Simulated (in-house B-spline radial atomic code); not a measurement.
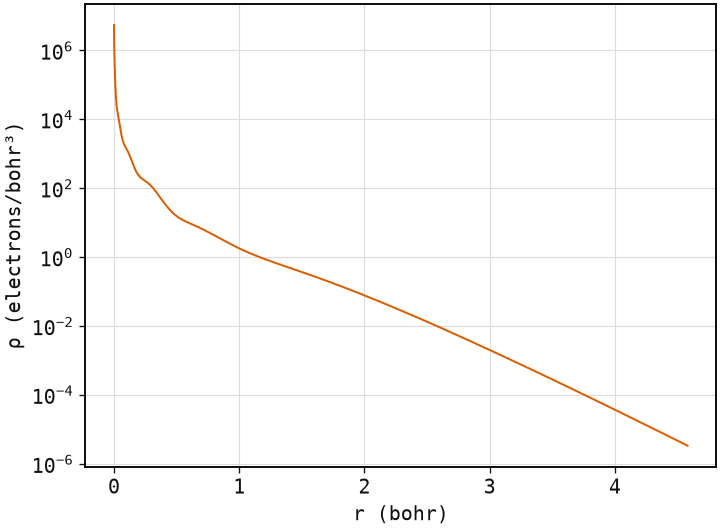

The Am⁵⁺ ion; electrons: [Kr] 4d9 4f14 5s2 5p6 5d10 5f5 6s2 6p6 (4d3/2: 4, 4d5/2: 5, 5f5/2: 2.1429, 5f7/2: 2.8571). The calculation used an in-house B-spline radial code at this level: Dirac-Hartree-Fock, average of configuration, Fermi nucleus, basis-set limit.

The plot shows the electron density ρ(r) on a logarithmic scale.

> Read the plot.

The density falls from 5.5×10⁶ electrons/bohr³ at the inner end (r = 0.00021 bohr) to 0.001 at r = 3.18 bohr, a common measure of the size of an atom or ion. The steps in the slope mark the shells; the radial density has its minima at 0.017, 0.071 and 0.20 bohr.

The calculation behind this took 1.9 s on one thread (processor not recorded).
